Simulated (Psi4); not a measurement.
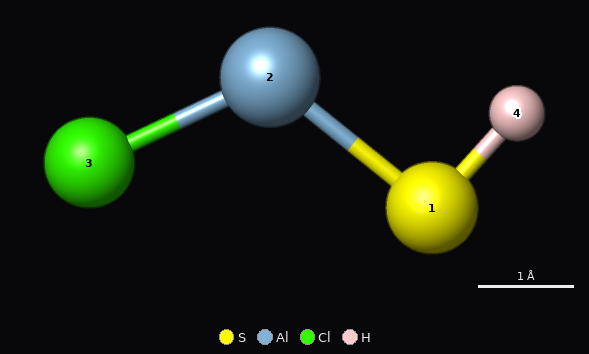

*The structure as given in the input (ball-and-stick view, seen on its broad side; atoms are numbered from 1 in the order of the input). Sticks mark near contacts.*

AlHSCl: energy and gradient calculation

The run: energy and gradient calculation of AlHSCl, multiplicity 2, SMILES [SH][Al][Cl]. Method and program: HSE03/6-311G(2df,2pd), UKS (Psi4 1.11).

The geometry comes from this level: PBE0-D4/def2-TZVP.

Input (input.in)
```
memory 1.6 GB

molecule system {
  0 2
  S      0.439800     0.984900    -0.744700
  Al    -0.394100    -0.525900     0.609100
  Cl     0.226200    -2.507400     0.251000
  H     -0.216400     1.988100    -0.135600
}

set globals {
  basis 6-311G(2df,2pd)
  reference uks
  scf_type pk
  screening density
  diis false
  maxiter 80
}

energy_value, wavefunction = gradient("hse03", return_wfn=True)
```

Hardware: 1 thread of Intel Xeon @ 2.50GHz (Skylake/Cascade Lake), 12 GiB of memory available, shared host.

Command:
```bash
psi4 -n 1 input.in input.out
```

The program's output
```
Psi4 1.11 release

gradient() will perform analytic gradient computation.

   => Loading Basis Set <=

    Name: 6-311G(2DF,2PD)
    Role: ORBITAL
    Keyword: BASIS

         ---------------------------------------------------------
                                   SCF
                              UKS Reference
                        1 Threads,   1525 MiB Core
         ---------------------------------------------------------

  ==> Geometry <==

    Molecular point group: c1
    Full point group: C1

    Geometry (in Angstrom), charge = 0, multiplicity = 2:

       Center              X                  Y                   Z               Mass
    ------------   -----------------  -----------------  -----------------  -----------------
         S            0.322664004630     1.705192167451    -0.758029514724    31.972071174400
         AL          -0.511235995370     0.194392167451     0.595770485276    26.981538530000
         CL           0.109064004630    -1.787107832549     0.237670485276    34.968852682000
         H           -0.333535995370     2.708392167451    -0.148929514724     1.007825032230

  Running in c1 symmetry.

  Rotational constants: A =      0.65232  B =      0.07391  C =      0.06639 [cm^-1]
  Rotational constants: A =  19555.93393  B =   2215.88653  C =   1990.35864 [MHz]
  Nuclear repulsion =  156.154884339548801

  Charge       = 0
  Multiplicity = 2
  Electrons    = 47
  Nalpha       = 24
  Nbeta        = 23

  ==> Algorithm <==

  SCF Algorithm Type is PK.
  DIIS disabled.
  MOM disabled.
  Fractional occupation disabled.
  Guess Type is SAD.
  Energy threshold   = 1.00e-08
  Density threshold  = 1.00e-08
  Integral threshold = 1.00e-12

  ==> Primary Basis <==

  Basis Set: 6-311G(2DF,2PD)
    Blend: 6-311G(2DF,2PD)
    Number of shells: 48
    Number of basis functions: 128
    Number of Cartesian functions: 144
    Spherical Harmonics?: true
    Max angular momentum: 3

  ==> DFT Potential <==

   => LibXC <=

    Version 7.1.2

   => Composite Functional: HSE03 <=

    HSE03 Hyb-GGA Exchange-Correlation Functional

    Deriv               =              1
    GGA                 =           TRUE
    Meta                =          FALSE

    Exchange Hybrid     =           TRUE
    MP2 Hybrid          =          FALSE

   => Exchange Functionals <=

    1.0000   short-range part of the PBE (default w=0 gives PBEh) [omega = 0.1061]
    -0.2500   short-range part of the PBE (default w=0 gives PBEh) [omega = 0.1061]

   => Exact (HF) Exchange <=

    -0.2500            HF,LR [omega = 0.1061]
    0.2500               HF

   => Correlation Functionals <=

    1.0000   Perdew, Burke & Ernzerhof

   => LibXC Density Thresholds  <==

    XC_HYB_GGA_XC_HSE03:  1.00E-15

   => Molecular Quadrature <=

    Radial Scheme          =       TREUTLER
    Pruning Scheme         =           NONE
    Nuclear Scheme         =       TREUTLER

    Blocking Scheme        =         OCTREE
    BS radius alpha        =              1
    Pruning alpha          =              1
    Radial Points          =             75
    Spherical Points       =            302
    Total Points           =          87245
    Total Blocks           =            749
    Max Points             =            256
    Max Functions          =            118
    Weights Tolerance      =       1.00E-15

RuntimeError:
Fatal Error: SCREENING=DENSITY has not been implemented for PK.

Printing out the relevant lines from the Psithon --> Python processed input file:
    core.set_global_option("REFERENCE", "uks")
    core.set_global_option("SCF_TYPE", "pk")
    core.set_global_option("SCREENING", "density")
    core.set_global_option("DIIS", "false")
    core.set_global_option("MAXITER", 80)
--> energy_value, wavefunction = gradient("hse03", return_wfn=True)

!----------------------------------------------------------------------------------!
!                                                                                  !
! Fatal Error: SCREENING=DENSITY has not been implemented for PK.                  !
!                                                                                  !
!----------------------------------------------------------------------------------!

    Psi4 run time: 0:00:00.46
```

Outcome

```tsv
quantity	value
outcome	refused by the program
```

Diagnosis

Settings chosen away from the usual ones: screening set to density; diis set to false. The program refused the input: “Fatal Error: SCREENING=DENSITY has not been implemented for PK.”

Timing: the Psi4 run behind this (4 atoms in its input) lasted 2.2 s of wall time on one thread of Intel Xeon Platinum 8259CL (Skylake/Cascade Lake). The machine was shared, so the time is rough.
